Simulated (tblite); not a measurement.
**Run report: C₃H₁₁FOSi₂, geometry relaxation (part 1 of 2)**

C₃H₁₁FOSi₂, computed with GFN2-xTB geometry optimisation, gas phase (tblite 0.8.0).

It belongs to a series of runs on one base structure; here: constitutional isomer.

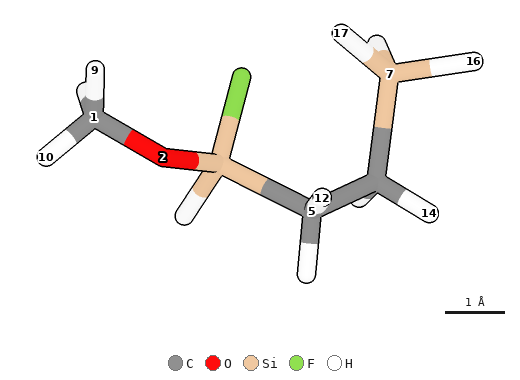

Figure 1. The starting structure (stick view, seen at a tilt; atoms are numbered from 1 in the order of the input).

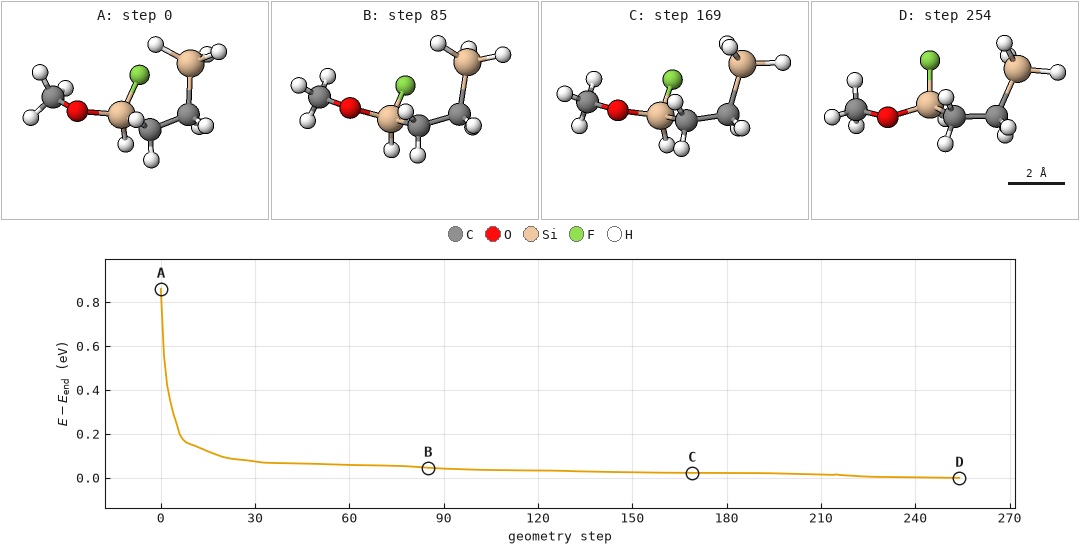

Figure 2. Frames of the relaxation (ball-and-stick view, seen at a tilt) above the curves, on which the letters mark them (steps are counted from 0).

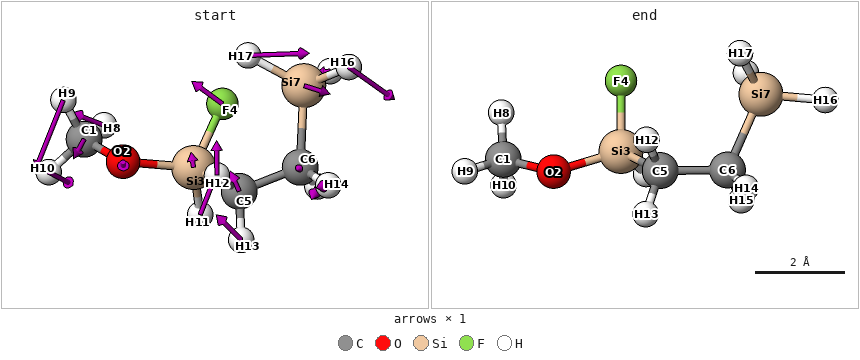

Figure 3. Before (left) and after (right) the relaxation, at one scale (ball-and-stick view, seen at a tilt). The pink arrows give the displacements, at true length. Over 254 geometry steps the energy falls by 0.861 eV. Largest force component: 2.5 eV/Å at the start, 0.008 eV/Å at the end. The largest move after the best rigid fit is that of H9, 1.75 Å. Largest moves by element: H 1.75 Å, F 0.92 Å, Si 0.65 Å, C 0.55 Å, O 0.42 Å. Among the contacts that change: O2–Si3 1.703 → 1.614 Å, Si3–F4 1.680 → 1.621 Å, C6–Si7 1.856 → 1.902 Å, C1–H9 1.127 → 1.090 Å. Among the angles that change: C1–O2–Si3 113.5° → 128.9°, C5–Si3–H11 105.7° → 117.4°, F4–Si3–H11 110.7° → 102.2°. (Atoms are counted from 1 in the order of the input.)

These pictures come from the run below.

### The input
```
{"job": {"kind": "relax", "xc": "GFN2-xTB", "basis": "xTB"}, "charge": 0, "multiplicity": 1}
C      3.166700     0.178100    -0.171800
O      2.059000    -0.521900    -0.622800
Si     0.691400    -0.348700     0.377200
F      0.207400     1.243200     0.611400
C     -0.711600    -1.225100    -0.503000
C     -1.993200    -0.548100    -0.138500
Si    -2.064200     1.249300    -0.596400
H      3.003900     0.804700     0.721600
H      3.461200     0.832600    -1.040200
H      3.982900    -0.552100    -0.036600
H      0.848900    -1.043600     1.672100
H     -0.498500    -1.207400    -1.601100
H     -0.741800    -2.269000    -0.148400
H     -2.824200    -1.127300    -0.557700
H     -2.087500    -0.637700     0.979800
H     -3.326900     1.429500    -1.342800
H     -0.914900     1.743500    -1.329200
H     -2.267600     2.006500     0.655900
```

The first line tells a small driver script what to run in tblite; the rest is the geometry in Å.

Launched with:
```bash
OMP_NUM_THREADS=1 python <driver script> task.json out
```

### What the program printed
```
step      E/eV     max force
  0    -662.84615    3.183
  1    -663.14827    1.619
  2    -663.28428    1.019
  3    -663.35671    0.683
  4    -663.41532    0.673
  5    -663.45948    0.698
  6    -663.50879    0.483
  7    -663.53197    0.380
  8    -663.54534    0.218
  9    -663.55177    0.189
 10    -663.55684    0.174
 11    -663.56228    0.185
 12    -663.56816    0.210
 13    -663.57447    0.187
 14    -663.58096    0.255
 15    -663.58699    0.268
 16    -663.59241    0.179
 17    -663.59777    0.204
 18    -663.60330    0.173
 19    -663.60851    0.203
 20    -663.61279    0.173
 21    -663.61618    0.126
 22    -663.61896    0.103
 23    -663.62121    0.111
 24    -663.62294    0.099
 25    -663.62429    0.093
 26    -663.62554    0.084
 27    -663.62700    0.103
 28    -663.62874    0.106
 29    -663.63070    0.138
 30    -663.63280    0.137
 31    -663.63493    0.121
 32    -663.63680    0.125
 33    -663.63817    0.080
 34    -663.63893    0.056
 35    -663.63933    0.048
 36    -663.63967    0.059
 37    -663.64001    0.046
 38    -663.64029    0.035
 39    -663.64050    0.034
 40    -663.64071    0.043
 41    -663.64097    0.050
 42    -663.64130    0.043
 43    -663.64163    0.053
 44    -663.64187    0.042
 45    -663.64205    0.028
 46    -663.64226    0.033
 47    -663.64257    0.047
 48    -663.64297    0.064
 49    -663.64339    0.061
 50    -663.64380    0.044
 51    -663.64423    0.049
 52    -663.64472    0.055
 53    -663.64532    0.072
 54    -663.64598    0.069
 55    -663.64654    0.046
 56    -663.64692    0.036
 57    -663.64718    0.036
 58    -663.64749    0.049
 59    -663.64799    0.053
 60    -663.64859    0.077
 61    -663.64889    0.074
 62    -663.64936    0.042
 63    -663.64951    0.026
 64    -663.64965    0.022
 65    -663.64978    0.030
 66    -663.64998    0.043
 67    -663.65017    0.046
 68    -663.65040    0.040
 69    -663.65065    0.050
 70    -663.65096    0.055
 71    -663.65134    0.050
 72    -663.65170    0.042
 73    -663.65200    0.037
 74    -663.65226    0.043
 75    -663.65253    0.055
 76    -663.65299    0.054
 77    -663.65370    0.084
 78    -663.65467    0.060
 79    -663.65577    0.072
 80    -663.65664    0.069
 81    -663.65709    0.072
 82    -663.65777    0.053
 83    -663.65895    0.051
 84    -663.66027    0.059
 85    -663.66146    0.072
 86    -663.66229    0.086
 87    -663.66304    0.092
 88    -663.66391    0.080
 89    -663.66456    0.069
 90    -663.66532    0.057
 91    -663.66565    0.054
 92    -663.66617    0.064
 93    -663.66670    0.071
 94    -663.66733    0.064
 95    -663.66784    0.054
 96    -663.66826    0.060
 97    -663.66876    0.066
 98    -663.66937    0.062
 99    -663.66985    0.048
100    -663.67017    0.056
101    -663.67049    0.057
102    -663.67084    0.047
103    -663.67123    0.047
104    -663.67153    0.039
105    -663.67167    0.033
106    -663.67174    0.029
107    -663.67181    0.026
108    -663.67196    0.035
109    -663.67212    0.035
110    -663.67242    0.043
111    -663.67268    0.038
112    -663.67288    0.033
113    -663.67308    0.039
114    -663.67329    0.038
115    -663.67348    0.024
116    -663.67359    0.025
117    -663.67365    0.024
118    -663.67372    0.021
119    -663.67381    0.021
120    -663.67394    0.019
121    -663.67405    0.019
122    -663.67412    0.021
123    -663.67420    0.023
124    -663.67435    0.027
125    -663.67455    0.032
126    -663.67478    0.037
127    -663.67505    0.041
128    -663.67536    0.051
129    -663.67583    0.061
130    -663.67651    0.054
131    -663.67718    0.057
132    -663.67746    0.048
133    -663.67778    0.052
134    -663.67806    0.038
135    -663.67833    0.034
136    -663.67857    0.037
137    -663.67889    0.038
138    -663.67923    0.041
139    -663.67951    0.045
140    -663.67972    0.047
141    -663.67996    0.039
142    -663.68025    0.033
143    -663.68056    0.024
144    -663.68079    0.029
145    -663.68115    0.040
146    -663.68153    0.040
147    -663.68188    0.038
148    -663.68210    0.035
149    -663.68220    0.026
150    -663.68234    0.032
151    -663.68249    0.037
152    -663.68271    0.027
153    -663.68283    0.022
154    -663.68306    0.032
155    -663.68324    0.039
156    -663.68344    0.037
157    -663.68357    0.028
158    -663.68366    0.028
159    -663.68376    0.027
160    -663.68389    0.038
161    -663.68405    0.045
162    -663.68421    0.038
163    -663.68433    0.024
164    -663.68442    0.020
165    -663.68450    0.020
166    -663.68457    0.014
167    -663.68460    0.011
168    -663.68463    0.010
169    -663.68465    0.012
170    -663.68468    0.013
171    -663.68471    0.012
172    -663.68473    0.013
173    -663.68475    0.012
174    -663.68477    0.013
175    -663.68480    0.013
176    -663.68485    0.016
177    -663.68491    0.023
178    -663.68501    0.027
179    -663.68513    0.029
180    -663.68525    0.022
181    -663.68532    0.015
182    -663.68536    0.015
183    -663.68540    0.014
184    -663.68544    0.015
185    -663.68549    0.014
186    -663.68554    0.016
187    -663.68560    0.016
188    -663.68567    0.018
189    -663.68575    0.019
190    -663.68583    0.022
191    -663.68592    0.023
192    -663.68604    0.028
193    -663.68622    0.034
194    -663.68647    0.043
195    -663.68681    0.050
196    -663.68707    0.052
197    -663.68752    0.044
198    -663.68781    0.039
199    -663.68818    0.075
200    -663.68854    0.046
201    -663.68893    0.047
202    -663.68948    0.048
203    -663.68975    0.042
204    -663.69019    0.081
205    -663.69044    0.040
206    -663.69069    0.029
207    -663.69095    0.085
208    -663.69118    0.047
209    -663.69143    0.030
210    -663.69188    0.042
211    -663.69217    0.051
212    -663.69264    0.057
213    -663.69314    0.052
214    -663.69370    0.053
215    -663.69175    0.215
216    -663.69458    0.057
217    -663.69505    0.045
218    -663.69636    0.098
219    -663.69708    0.090
220    -663.69777    0.039
221    -663.69908    0.084
222    -663.69993    0.080
223    -663.70068    0.067
224    -663.70128    0.066
225    -663.70197    0.070
226    -663.70243    0.077
227    -663.70278    0.049
228    -663.70295    0.027
229    -663.70317    0.031
230    -663.70331    0.036
231    -663.70345    0.032
232    -663.70361    0.033
233    -663.70379    0.035
234    -663.70402    0.036
235    -663.70424    0.040
236    -663.70438    0.036
237    -663.70456    0.022
238    -663.70470    0.023
239    -663.70489    0.029
240    -663.70504    0.029
241    -663.70523    0.028
242    -663.70540    0.025
243    -663.70554    0.032
244    -663.70567    0.036
245    -663.70583    0.035
246    -663.70615    0.053
247    -663.70630    0.047
248    -663.70652    0.045
249    -663.70672    0.060
250    -663.70694    0.054
251    -663.70710    0.042
252    -663.70722    0.023
253    -663.70726    0.017
254    -663.70728    0.009
```

### Trajectory as extended XYZ (Å, eV, eV/Å), 12 of the 255 frames kept, from step=0 to step=254
```
18
Properties=species:S:1:pos:R:3:forces:R:3 step=0 energy=-662.84615
C     3.1667    0.1781   -0.1718    1.3460   0.6230  -1.2200
O     2.0590   -0.5219   -0.6228   -2.4620   0.5180   1.9500
Si    0.6914   -0.3487    0.3772    0.7310  -0.3410  -0.8140
F     0.2074    1.2432    0.6114    1.2610  -1.4670   0.3100
C    -0.7116   -1.2251   -0.5030    1.1370  -0.2970  -0.6760
C    -1.9932   -0.5481   -0.1385   -0.7230  -1.0000   1.1070
Si   -2.0642    1.2493   -0.5964   -1.0710   1.2420  -0.0190
H     3.0039    0.8047    0.7216    0.1480  -0.4370  -0.4180
H     3.4612    0.8326   -1.0402    0.0030  -0.2300   0.8670
H     3.9829   -0.5521   -0.0366   -0.1790   0.3650   0.3010
H     0.8489   -1.0436    1.6721    0.2180   0.6940  -0.1340
H    -0.4985   -1.2074   -1.6011   -0.4840  -0.2420   0.7330
H    -0.7418   -2.2690   -0.1484    0.0770   0.2460  -0.4580
H    -2.8242   -1.1273   -0.5577   -0.0290   0.1980   0.0660
H    -2.0875   -0.6377    0.9798   -0.1070   0.0660  -0.8850
H    -3.3269    1.4295   -1.3428    0.1780   0.0240  -0.1300
H    -0.9149    1.7435   -1.3292   -0.1320   0.0360  -0.3830
H    -2.2676    2.0065    0.6559    0.0870  -0.0010  -0.1960
18
Properties=species:S:1:pos:R:3:forces:R:3 step=23 energy=-663.62121
C     3.2747    0.1927   -0.2224    0.0210   0.0040  -0.0190
O     2.0488   -0.4557   -0.4438   -0.0430  -0.0170   0.0150
Si    0.7443   -0.4659    0.5083   -0.0410   0.0460  -0.0180
F     0.4585    1.0762    0.9165    0.0020   0.0200   0.0760
C    -0.7059   -1.1674   -0.4777    0.0070  -0.0410  -0.0560
C    -2.0691   -0.5607   -0.1302   -0.0170   0.0130   0.0330
Si   -2.2448    1.2729   -0.6334   -0.0610   0.0930  -0.0060
H     3.2305    0.8579    0.6395   -0.0320   0.0280  -0.0180
H     3.5204    0.7737   -1.1123   -0.0050  -0.0020  -0.0030
H     4.0579   -0.5484   -0.0529   -0.0380  -0.0630  -0.0110
H     0.9794   -1.0781    1.8093   -0.0150  -0.0160   0.0380
H    -0.5353   -1.0481   -1.5479    0.0550   0.0190  -0.0420
H    -0.7536   -2.2437   -0.3035    0.0330  -0.0580   0.0260
H    -2.8489   -1.1501   -0.6209    0.0470   0.0080  -0.0470
H    -2.2529   -0.6733    0.9390    0.0580   0.0240   0.0450
H    -3.4808    1.4474   -1.4171    0.0570  -0.0370   0.0530
H    -1.1122    1.6541   -1.4798   -0.0390   0.0190  -0.0030
H    -2.3195    2.1229    0.5588    0.0120  -0.0410  -0.0640
18
Properties=species:S:1:pos:R:3:forces:R:3 step=46 energy=-663.64226
C     3.2666    0.1720   -0.2466    0.0170   0.0060   0.0040
O     1.9948   -0.3904   -0.4121   -0.0180   0.0080  -0.0140
Si    0.7371   -0.4526    0.5929   -0.0200   0.0080  -0.0250
F     0.4456    1.0534    1.1152   -0.0070  -0.0010   0.0090
C    -0.6651   -1.1301   -0.4727   -0.0060   0.0070  -0.0220
C    -2.0456   -0.5505   -0.1489    0.0070  -0.0200   0.0100
Si   -2.2784    1.2742   -0.6669   -0.0030  -0.0250   0.0210
H     3.2824    0.8928    0.5701    0.0000   0.0110   0.0230
H     3.5395    0.6781   -1.1735   -0.0010  -0.0180  -0.0150
H     3.9891   -0.6204   -0.0431    0.0160  -0.0080   0.0220
H     0.9726   -1.1471    1.8527    0.0190   0.0020   0.0020
H    -0.4430   -0.9577   -1.5273   -0.0020  -0.0130  -0.0120
H    -0.6986   -2.2159   -0.3458   -0.0090   0.0290   0.0110
H    -2.8015   -1.1648   -0.6461    0.0060   0.0210  -0.0010
H    -2.2315   -0.6526    0.9221    0.0030  -0.0080  -0.0090
H    -3.5594    1.3871   -1.3767   -0.0070   0.0090   0.0060
H    -1.2101    1.6924   -1.5750    0.0060  -0.0160  -0.0180
H    -2.3032    2.1386    0.5112   -0.0010   0.0090   0.0070
```

Timing: the GFN2-xTB geometry optimisation behind this (18 atoms in its input) took 1.9 s of wall time on one thread of Arm Neoverse V1, with a peak memory of 0.24 GiB. The host was shared with other jobs, which can slow a run.
